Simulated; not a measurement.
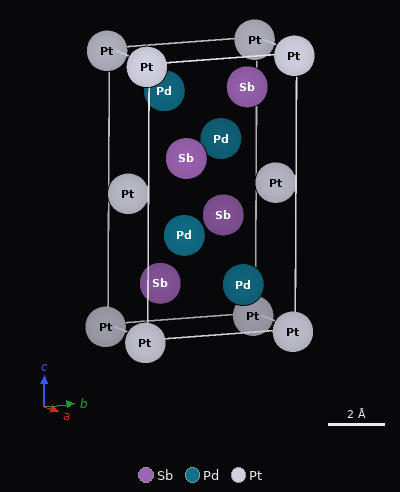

Figure 1. The input geometry (spheres-only view of the cell of the calculation, set on other vectors, seen slightly off an axis).

Run report: Sb$_{2}$Pd$_{2}$Pt, geometry relaxation (part 1 of 3)

The run: geometry relaxation of Sb$_{2}$Pd$_{2}$Pt (P1, 10 atoms in the cell). Method and program: DFT, PBEsol, plane waves, PAW, no spin polarisation.

The structure was built on a prototype by a generator; it need not be a known phase.

## Input file
```yaml
crystal:
  lattice:
    - [-3.7215917594, 6.8792831342, 7.3286171026]
    - [1.8656996547, -3.4238974723, 3.6522094144]
    - [1.7884343666, 3.3853351306, -3.6498014554]
  atoms:
    - { symbol: Sb, position: [0.1554187208, 0.8335678139, 0.5672488178] }
    - { symbol: Sb, position: [0.3747650715, 0.2144727552, 0.4795221054] }
    - { symbol: Pd, position: [0.3600789091, 0.495979836, 0.2146650854] }
    - { symbol: Pd, position: [0.150520114, 0.5074973375, 0.7648316004] }
    - { symbol: Pt, position: [-0.0120255748, 0.0227891188, 0.0290460917] }
    - { symbol: Sb, position: [0.6412601504, 0.7330547766, 0.4531424281] }
    - { symbol: Sb, position: [0.8684942581, 0.1895321862, 0.4371788024] }
    - { symbol: Pd, position: [0.8537848984, 0.509218596, 0.2285380662] }
    - { symbol: Pd, position: [0.65255963, 0.4897782264, 0.7746972126] }
    - { symbol: Pt, position: [0.5007571548, 0.0036143746, 0.0054785384] }
kpoints:
  mp_grid: { grid: [6, 6, 6] }
hamiltonian:
  xc: pbesol
scf:
  occupations: { method: fermi_dirac, width: 0.05 }
relax:
  f_tol: 0.01
  cell: {}
  max_steps: 120
output:
  write_density: true
  write_potential: true
  elf: true
  volumetric_format: npy
```

Launched with:
```bash
dft run input.yaml --threads 2 --pin off --max-ram 2211MiB --backend cpu --events-out ev --progress --plain --runs-dir out
```

## Log
```
Engine: dft, x86_64-unknown-linux-gnu
Pseudopotentials: kind: paw
Pseudopotential: Sb, paw, valence charge 15, recommended cutoff 420 eV (normal), Sb.paw
Pseudopotential: Pd, paw, valence charge 18, recommended cutoff 420 eV (normal), Pd.paw
Pseudopotential: Pt, paw, valence charge 18, recommended cutoff 420 eV (normal), Pt.paw
Functional definition: PBEsol
  exchange = pbesol_x
  correlation = pbesol_c
Crystal: 10 atoms, lattice volume = 182.448 Å³
Basis set: ecut = 420 eV, 3577 PW (Γ), exchange–correlation on 144×72×72 points (8 copies of the dense FFT grid, shifted against one another)
Bands: 101, of which v1, the nominal top of the filled ones, is band 84 counted from 1 (83 counted from 0)
Symmetry: 1 space group operations
Space group: P1 (ITA 1), of the structure as read, at distance tolerance 5.7e-5 Å
k-points: 112 of 216 (time reversal used)
Non-local potential: Sb, projectors of the file, l = 0: 2, l = 1: 2, l = 2: 2, l = 3: 2
Non-local potential: Pd, projectors of the file, l = 0: 2, l = 1: 2, l = 2: 2, l = 3: 1
Non-local potential: Pt, projectors of the file, l = 0: 3, l = 1: 2, l = 2: 2, l = 3: 1
PAW form: soft (Blöchl's): semilocal exchange-correlation on the pseudo side does not see the compensation charge
PAW frozen core: Sb, regenerated for the run's functional, and the local potential with it (the file was generated under x = pbe(κ = 0.804, μ = 0.2195149727645171), c = pbe(β = 0.06672455060314922))
PAW frozen core: Pd, regenerated for the run's functional, and the local potential with it (the file was generated under x = pbe(κ = 0.804, μ = 0.2195149727645171), c = pbe(β = 0.06672455060314922))
PAW frozen core: Pt, regenerated for the run's functional, and the local potential with it (the file was generated under x = pbe(κ = 0.804, μ = 0.2195149727645171), c = pbe(β = 0.06672455060314922))
PAW one-centre angular grid: Sb, 590 points (default); XC on 64 Gauss nodes
PAW one-centre angular grid: Pd, 590 points (default); XC on 64 Gauss nodes
PAW one-centre angular grid: Pt, 590 points (default); XC on 64 Gauss nodes
Initial density: superposition of atomic densities (neutral atoms: chi_scale 0, normalization atom), corrected by the library's trained network
Initial wavefunctions: pseudopotential atomic-orbital guess
Functional: x = pbesol(κ = 0.804, μ = 0.12345679012345678), c = pbesol(β = 0.046)
SCF iter   1: F=—  HF=-78027.964811 eV  |F-HF|=—  |Δ(HF+E_count)|=         —  Δρ=9.30e-3  dr2=1.67e-1  ethr=1.77e-3  ⟨swp⟩=6.0  Hψ=42701  notcnv=0  defer=85
preconditioner: auto → Kerker (q_TF=auto, 2.691 Å⁻¹)  [metal: Δε(μ)=0.015 eV  Ē_g=16.767 eV  σ=0.050 eV  W_gap=0.08  n_scr=68 (ndim 8)  ℏωp=30.1 eV  f_vac=0.000  D(μ)=3.38/eV (n_scr^D=14)]
SCF iter   2: F=—  HF=-78027.938018 eV  |F-HF|=—  |Δ(HF+E_count)|=   2.68e-2  Δρ=4.04e-3  dr2=3.68e-2  ethr=9.93e-5  ⟨swp⟩=2.0  Hψ=13959  notcnv=0  defer=749
SCF iter   3: F=—  HF=-78027.931750 eV  |F-HF|=—  |Δ(HF+E_count)|=   6.27e-3  Δρ=8.51e-4  dr2=2.95e-3  ethr=2.19e-5  ⟨swp⟩=2.0  Hψ=13648  notcnv=0  defer=749
SCF iter   4: F=—  HF=-78027.931263 eV  |F-HF|=—  |Δ(HF+E_count)|=   4.87e-4  Δρ=1.69e-4  dr2=2.43e-4  ethr=1.75e-6  ⟨swp⟩=2.0  Hψ=14552  notcnv=0  defer=749
SCF iter   5: F=—  HF=-78027.931231 eV  |F-HF|=—  |Δ(HF+E_count)|=   3.22e-5  Δρ=6.23e-5  dr2=2.68e-5  ethr=1.45e-7  ⟨swp⟩=2.0  Hψ=13840  notcnv=0  defer=749
SCF iter   6: F=—  HF=-78027.931425 eV  |F-HF|=—  |Δ(HF+E_count)|=   1.94e-4  Δρ=1.94e-5  dr2=2.80e-6  ethr=1.60e-8  ⟨swp⟩=2.2  Hψ=15279  notcnv=0  defer=749
SCF iter   7: F=—  HF=-78027.931424 eV  |F-HF|=—  |Δ(HF+E_count)|=   3.11e-7  Δρ=6.55e-6  dr2=5.50e-7  ethr=1.66e-9  ⟨swp⟩=2.0  Hψ=14879  notcnv=0  defer=749
SCF iter   8: F=-78027.931424 eV  HF=-78027.931424 eV  |F-HF|=5.46e-8  |Δ(HF+E_count)|=   6.65e-8  Δρ=2.54e-6  dr2=6.29e-8  ethr=5.95e-11  ⟨swp⟩=7.0  Hψ=66516  notcnv=0
SCF 1 converged in 8 iterations: F = -78027.931424 eV  dr2 = 6.29e-8
  greatest PAW one-centre occupation: 1.000 electrons in one spin orbital (limit 2), on the Pt atom at site 4 (counted from 0), in its partial waves of l = 0
relax step   1: F+E_penalty+E_count = -78027.93142410 eV  Δ(F+E_penalty+E_count) = +0.000e0 eV  max|allowed force component| = 4.311e0 eV/Å  Δτ_max = 0.0000 Å  P = +8.868 GPa  Ω = 182.448 Å³  (8 SCF iters, dr2 threshold 1.00e-7 eV, accepted)
Crystal: 10 atoms, lattice volume = 189.379 Å³
Basis set: ecut = 420 eV, 3683 PW (Γ), exchange–correlation on 144×72×72 points (8 copies of the dense FFT grid, shifted against one another)
Initial density: handed on by an earlier stage of this run
Initial wavefunctions: those handed on with the density
iter 1 solved again at ethr=2.62e-4 eV; its pass at ethr=3.10e-3 eV (dr2=4.40e-1 eV) is discarded
SCF iter   1: F=—  HF=-78029.340222 eV  |F-HF|=—  |Δ(HF+E_count)|=         —  Δρ=2.07e-2  dr2=4.40e-1  ethr=2.62e-4  ⟨swp⟩=2.2  Hψ=52332  notcnv=0
preconditioner: auto → Kerker (q_TF=auto, 2.674 Å⁻¹)  [metal: Δε(μ)=0.015 eV  Ē_g=16.470 eV  σ=0.050 eV  W_gap=0.08  n_scr=68 (ndim 8)  ℏωp=29.6 eV  f_vac=0.000  D(μ)=3.88/eV (n_scr^D=26)]
SCF iter   2: F=—  HF=-78029.274028 eV  |F-HF|=—  |Δ(HF+E_count)|=   6.62e-2  Δρ=1.16e-2  dr2=1.59e-1  ethr=2.62e-4  ⟨swp⟩=2.0  Hψ=13081  notcnv=0
SCF iter   3: F=—  HF=-78029.240211 eV  |F-HF|=—  |Δ(HF+E_count)|=   3.38e-2  Δρ=1.23e-3  dr2=3.19e-3  ethr=9.44e-5  ⟨swp⟩=2.1  Hψ=17250  notcnv=0
SCF iter   4: F=—  HF=-78029.239835 eV  |F-HF|=—  |Δ(HF+E_count)|=   3.75e-4  Δρ=3.45e-4  dr2=3.99e-4  ethr=1.90e-6  ⟨swp⟩=2.2  Hψ=16344  notcnv=0
SCF iter   5: F=—  HF=-78029.239952 eV  |F-HF|=—  |Δ(HF+E_count)|=   1.17e-4  Δρ=1.32e-4  dr2=5.52e-5  ethr=2.37e-7  ⟨swp⟩=2.5  Hψ=18575  notcnv=0
SCF iter   6: F=—  HF=-78029.239940 eV  |F-HF|=—  |Δ(HF+E_count)|=   1.20e-5  Δρ=4.93e-5  dr2=5.66e-6  ethr=3.29e-8  ⟨swp⟩=2.0  Hψ=15321  notcnv=0
SCF iter   7: F=-78029.239939 eV  HF=-78029.239940 eV  |F-HF|=6.02e-7  |Δ(HF+E_count)|=   6.78e-7  Δρ=1.26e-5  dr2=8.18e-7  ethr=5.95e-10  ⟨swp⟩=9.0  Hψ=72142  notcnv=0
SCF 2 converged in 7 iterations: F = -78029.239939 eV  dr2 = 8.18e-7
relax step   2: F+E_penalty+E_count = -78029.23993913 eV  Δ(F+E_penalty+E_count) = -1.309e0 eV  max|allowed force component| = 9.529e-1 eV/Å  Δτ_max = 0.1947 Å  P = -2.723 GPa  Ω = 189.379 Å³  energy of the carried Pulay correction = -2.753e-3 eV  (7 SCF iters, dr2 threshold 1.00e-6 eV, accepted)
Crystal: 10 atoms, lattice volume = 184.010 Å³
Basis set: ecut = 420 eV, 3609 PW (Γ), exchange–correlation on 144×72×72 points (8 copies of the dense FFT grid, shifted against one another)
iter 1 solved again at ethr=1.28e-4 eV; its pass at ethr=3.10e-3 eV (dr2=2.15e-1 eV) is discarded
SCF iter   1: F=—  HF=-78029.463654 eV  |F-HF|=—  |Δ(HF+E_count)|=         —  Δρ=1.22e-2  dr2=2.15e-1  ethr=1.28e-4  ⟨swp⟩=2.5  Hψ=50324  notcnv=0
preconditioner: auto → Kerker (q_TF=auto, 2.687 Å⁻¹)  [metal: Δε(μ)=0.021 eV  Ē_g=16.672 eV  σ=0.050 eV  W_gap=0.10  n_scr=68 (ndim 8)  ℏωp=30.0 eV  f_vac=0.000  D(μ)=4.08/eV (n_scr^D=28)]
SCF iter   2: F=—  HF=-78029.423920 eV  |F-HF|=—  |Δ(HF+E_count)|=   3.97e-2  Δρ=6.80e-3  dr2=6.84e-2  ethr=1.28e-4  ⟨swp⟩=1.8  Hψ=11594  notcnv=0
SCF iter   3: F=—  HF=-78029.406637 eV  |F-HF|=—  |Δ(HF+E_count)|=   1.73e-2  Δρ=8.29e-4  dr2=1.44e-3  ethr=4.07e-5  ⟨swp⟩=2.0  Hψ=17142  notcnv=0
SCF iter   4: F=—  HF=-78029.406511 eV  |F-HF|=—  |Δ(HF+E_count)|=   1.26e-4  Δρ=2.55e-4  dr2=2.39e-4  ethr=8.59e-7  ⟨swp⟩=1.9  Hψ=11533  notcnv=0
SCF iter   5: F=—  HF=-78029.406675 eV  |F-HF|=—  |Δ(HF+E_count)|=   1.64e-4  Δρ=9.33e-5  dr2=3.28e-5  ethr=1.42e-7  ⟨swp⟩=2.0  Hψ=15526  notcnv=0
SCF iter   6: F=—  HF=-78029.406669 eV  |F-HF|=—  |Δ(HF+E_count)|=   5.71e-6  Δρ=3.77e-5  dr2=3.06e-6  ethr=1.95e-8  ⟨swp⟩=2.0  Hψ=14435  notcnv=0
SCF iter   7: F=-78029.406669 eV  HF=-78029.406669 eV  |F-HF|=3.75e-7  |Δ(HF+E_count)|=   4.39e-7  Δρ=8.20e-6  dr2=4.59e-7  ethr=5.95e-10  ⟨swp⟩=9.0  Hψ=71439  notcnv=0
SCF 3 converged in 7 iterations: F = -78029.406669 eV  dr2 = 4.59e-7
  greatest PAW one-centre occupation: 1.000 electrons in one spin orbital (limit 2), on the Pt atom at site 9 (counted from 0), in its partial waves of l = 0
relax step   3: F+E_penalty+E_count = -78029.40666857 eV  Δ(F+E_penalty+E_count) = -1.667e-1 eV  max|allowed force component| = 8.386e-2 eV/Å  Δτ_max = 0.1155 Å  P = +1.003 GPa  Ω = 184.010 Å³  energy of the carried Pulay correction = -6.294e-4 eV  (7 SCF iters, dr2 threshold 1.00e-6 eV, accepted)
Crystal: 10 atoms, lattice volume = 185.482 Å³
Basis set: ecut = 420 eV, 3617 PW (Γ), exchange–correlation on 144×72×72 points (8 copies of the dense FFT grid, shifted against one another)
iter 1 solved again at ethr=3.15e-6 eV; its pass at ethr=3.10e-3 eV (dr2=5.29e-3 eV) is discarded
SCF iter   1: F=—  HF=-78029.416309 eV  |F-HF|=—  |Δ(HF+E_count)|=         —  Δρ=1.48e-3  dr2=5.38e-3  ethr=3.15e-6  ⟨swp⟩=2.2  Hψ=54812  notcnv=0
preconditioner: auto → Kerker (q_TF=auto, 2.684 Å⁻¹)  [metal: Δε(μ)=0.017 eV  Ē_g=16.622 eV  σ=0.050 eV  W_gap=0.09  n_scr=68 (ndim 8)  ℏωp=29.9 eV  f_vac=0.000  D(μ)=3.96/eV (n_scr^D=28)]
SCF iter   2: F=—  HF=-78029.415574 eV  |F-HF|=—  |Δ(HF+E_count)|=   7.36e-4  Δρ=7.75e-4  dr2=1.61e-3  ethr=3.15e-6  ⟨swp⟩=1.0  Hψ=11312  notcnv=0
SCF iter   3: F=—  HF=-78029.415246 eV  |F-HF|=—  |Δ(HF+E_count)|=   3.28e-4  Δρ=1.46e-4  dr2=8.52e-5  ethr=9.59e-7  ⟨swp⟩=2.0  Hψ=13035  notcnv=0
SCF iter   4: F=—  HF=-78029.415418 eV  |F-HF|=—  |Δ(HF+E_count)|=   1.73e-4  Δρ=4.01e-5  dr2=3.61e-6  ethr=5.07e-8  ⟨swp⟩=2.1  Hψ=15664  notcnv=0
iter 5 did not close the SCF: its close was put off for the readings that it lacked (scf_convergence_deferred on its scf_iter line)
SCF iter   5: F=-78029.415417 eV  HF=-78029.415417 eV  |F-HF|=1.52e-7  |Δ(HF+E_count)|=   8.20e-7  Δρ=1.01e-5  dr2=2.48e-7  ethr=2.15e-9  ⟨swp⟩=2.0  Hψ=15707  notcnv=0
SCF iter   6: F=-78029.415417 eV  HF=-78029.415417 eV  |F-HF|=9.01e-9  |Δ(HF+E_count)|=   4.35e-8  Δρ=2.75e-6  dr2=1.67e-8  ethr=1.48e-10  ⟨swp⟩=6.1  Hψ=66491  notcnv=0
SCF 4 converged in 6 iterations: F = -78029.415417 eV  dr2 = 1.67e-8
relax step   4: F+E_penalty+E_count = -78029.41541744 eV  Δ(F+E_penalty+E_count) = -8.749e-3 eV  max|allowed force component| = 1.635e-2 eV/Å  Δτ_max = 0.0074 Å  P = -0.115 GPa  Ω = 185.482 Å³  energy of the carried Pulay correction = -1.218e-3 eV  (6 SCF iters, dr2 threshold 1.00e-6 eV, accepted)
Crystal: 10 atoms, lattice volume = 185.413 Å³
Basis set: ecut = 420 eV, 3613 PW (Γ), exchange–correlation on 144×72×72 points (8 copies of the dense FFT grid, shifted against one another)
iter 1 solved again at ethr=2.81e-7 eV; its pass at ethr=3.10e-3 eV (dr2=4.72e-4 eV) is discarded
SCF iter   1: F=—  HF=-78029.416386 eV  |F-HF|=—  |Δ(HF+E_count)|=         —  Δρ=4.25e-4  dr2=2.73e-4  ethr=2.81e-7  ⟨swp⟩=3.0  Hψ=50266  notcnv=0
preconditioner: auto → Kerker (q_TF=auto, 2.684 Å⁻¹)  [metal: Δε(μ)=0.014 eV  Ē_g=16.625 eV  σ=0.050 eV  W_gap=0.07  n_scr=68 (ndim 8)  ℏωp=29.9 eV  f_vac=0.000  D(μ)=3.94/eV (n_scr^D=28)]
SCF iter   2: F=—  HF=-78029.416532 eV  |F-HF|=—  |Δ(HF+E_count)|=   1.46e-4  Δρ=2.46e-4  dr2=9.84e-5  ethr=1.62e-7  ⟨swp⟩=1.0  Hψ=11312  notcnv=0
SCF iter   3: F=—  HF=-78029.416507 eV  |F-HF|=—  |Δ(HF+E_count)|=   2.54e-5  Δρ=3.52e-5  dr2=2.11e-6  ethr=5.86e-8  ⟨swp⟩=2.0  Hψ=15260  notcnv=0
iter 4 did not close the SCF: its close was put off for the readings that it lacked (scf_convergence_deferred on its scf_iter line)
SCF iter   4: F=-78029.416506 eV  HF=-78029.416507 eV  |F-HF|=1.68e-7  |Δ(HF+E_count)|=   1.99e-7  Δρ=1.03e-5  dr2=3.08e-7  ethr=1.26e-9  ⟨swp⟩=2.0  Hψ=16785  notcnv=0
iter 5 did not close the SCF: its close was put off for the readings that it lacked (scf_convergence_deferred on its scf_iter line)
SCF iter   5: F=-78029.416506 eV  HF=-78029.416506 eV  |F-HF|=2.91e-8  |Δ(HF+E_count)|=   5.99e-8  Δρ=4.09e-6  dr2=5.17e-8  ethr=1.83e-10  ⟨swp⟩=2.6  Hψ=17294  notcnv=0
SCF iter   6: F=-78029.416506 eV  HF=-78029.416506 eV  |F-HF|=2.52e-9  |Δ(HF+E_count)|=   1.33e-8  Δρ=1.55e-6  dr2=4.51e-9  ethr=3.08e-11  ⟨swp⟩=5.9  Hψ=61101  notcnv=0
SCF 5 converged in 6 iterations: F = -78029.416506 eV  dr2 = 4.51e-9
relax step   5: F+E_penalty+E_count = -78029.41650645 eV  Δ(F+E_penalty+E_count) = -1.089e-3 eV  max|allowed force component| = 2.440e-2 eV/Å  Δτ_max = 0.0033 Å  P = -0.045 GPa  Ω = 185.413 Å³  energy of the carried Pulay correction = -1.190e-3 eV  (6 SCF iters, dr2 threshold 3.35e-7 eV, accepted)
Crystal: 10 atoms, lattice volume = 185.366 Å³
iter 1 solved again at ethr=2.47e-7 eV; its pass at ethr=3.10e-3 eV (dr2=4.15e-4 eV) is discarded
```

The PBEsol relaxation behind this (10 atoms in its input) took 20 min on 2 threads of Intel Xeon at 2.5 GHz (Skylake/Cascade Lake), with a peak memory of 1.7 GiB. The host was shared with other jobs. The program was a development build.
